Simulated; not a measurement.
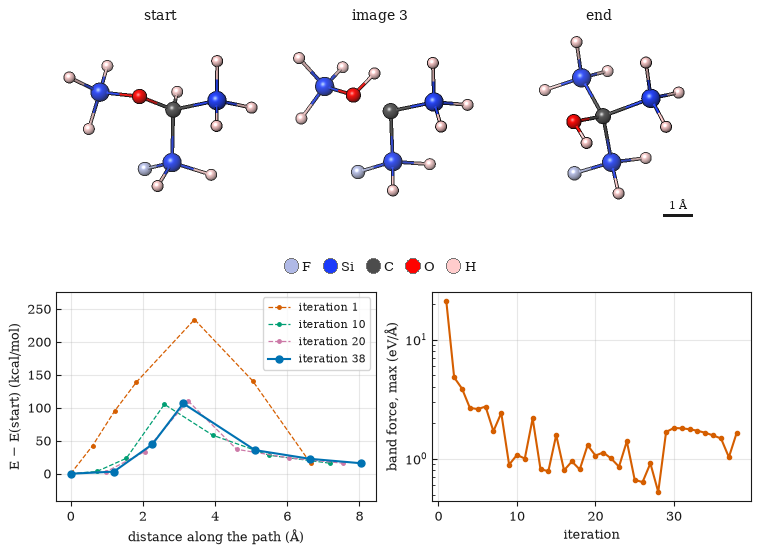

NEB run on CH9FOSi3. Images are numbered from 0 (start) to 6 (end). The plot follows the band through its iterations. Style: ball-and-stick. Shown at a tilt.

The calculation used UKS PBE-D4/STO-3G. Settings: 5 movable images; climbing image; force threshold 0.03 eV/Å; iteration limit 38; optimiser L-BFGS; starting path through a guess of the saddle point.

Question: Did the band converge, and can the barrier be trusted?

Answer: The result isn't final. The band hadn't converged when the run stopped after 38 iterations. The largest component of the band force went from 21 to 1.7 eV/Å. The barrier read from it is provisional: over the last two iterations the highest image moved from 95.1 kcal/mol to 106.6 kcal/mol. The first iteration put the highest image at 234.0 kcal/mol. Forward barrier 106.6 kcal/mol, backward barrier 90.7 kcal/mol, with image 3 at the top; the reaction energy is +15.9 kcal/mol.

Limits of the set-up: STO-3G is a minimal basis, so the numbers are rough.

The run took 14 min on 1 thread of Intel(R) Xeon(R) Platinum 8488C (Sapphire Rapids), on a shared host, peak memory 0.16 GiB.
